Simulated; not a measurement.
# Formation energy of Cd_B in BN

Cd on a B site (Cd_B) in BN (F4̄3m), in a supercell of 128 atoms, by r²SCAN. Formation energies are given with chemical potentials of the pure elements. For B that is the B-rich limit. Other conditions shift all charge states alike, by an amount that depends on the compounds of Cd too. Each straight piece belongs to one charge state, whose charge is the slope; dots mark the transition levels.

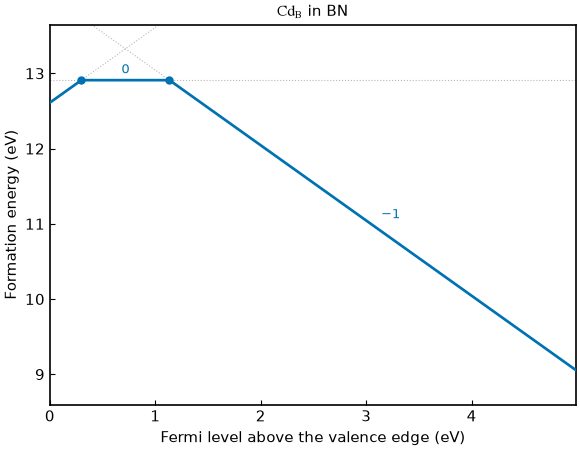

From the valence edge to the conduction edge the lowest charge state goes +1 → 0 → −1. The transition levels are ε(+1/0) = 0.30 eV and ε(0/−1) = 1.13 eV above the valence edge.

Charge states from +1 to −1 were run. Charged states carry corrections for the periodic images and the potential's zero, of up to 0.66 eV. The gap is 4.99 eV in r²SCAN, as a rule still less than the measured one. The chemical potential of Cd is that of the pure element; where a compound with the host's elements holds it more firmly, the true limit is lower, which raises all these energies alike and leaves the levels alone.

Unless a measurement is named, the values are calculated.

Wall times in the study that this comes from, which may hold more runs than are used here, all on 4 threads of Arm Neoverse V1, shared host:

| run | level | formula | atoms | charge | k-mesh | cutoff | runs | wall time |
| --- | --- | --- | --- | --- | --- | --- | --- | --- |
| relaxation of atoms | r2SCAN | CdB63N64 | 128 | -1 | 1×1×1 | 500 eV | 1 | 3.2 min |
| relaxation of atoms | r2SCAN, spin-polarised | CdB63N64 | 128 | 0 | 1×1×1 | 500 eV | 1 | 13 min |
| relaxation of atoms | r2SCAN | CdB63N64 | 128 | +1 | 1×1×1 | 500 eV | 1 | 4.8 min |
| relaxation of atoms | r2SCAN, spin-polarised | CdB63N64 | 128 | +1 | 1×1×1 | 500 eV | 1 | 12 min |
| relaxation of atoms | r2SCAN | BN | 2 in the unit cell | 0 | 1×1×1 | 500 eV | 1 | 88 s |
| SCF and bands | r2SCAN | BN | 2 | 0 | 13×13×13 | 500 eV | 2 | 2.4 s each |
| SCF, from a saved state | r2SCAN | CdB63N64 | 128 | -1 | 2×2×2 | 500 eV | 1 | 3.4 min |
| SCF, from a saved state | r2SCAN, spin-polarised | CdB63N64 | 128 | 0 | 2×2×2 | 500 eV | 3 | 6 to 9 min each |
| SCF and fields at the nuclei, from a saved state | r2SCAN, spin-polarised | CdB63N64 | 128 | 0 | 2×2×2 | 500 eV | 1 | 8.5 min |
| SCF, from a saved state | r2SCAN | CdB63N64 | 128 | +1 | 2×2×2 | 500 eV | 1 | 2.7 min |
| SCF and fields at the nuclei, from a saved state | r2SCAN, spin-polarised | CdB63N64 | 128 | +1 | 2×2×2 | 500 eV | 1 | 8.4 min |
| SCF | r2SCAN | BN | 128 | 0 | 2×2×2 | 500 eV | 1 | 93 s |
| place-levels (post-processing) | r2SCAN | CdB63N64 | 128 | 0 | – | – | 1 | 0.88 s |

Each time is that of one step. Some steps read the files of earlier runs, which need not all be listed here.
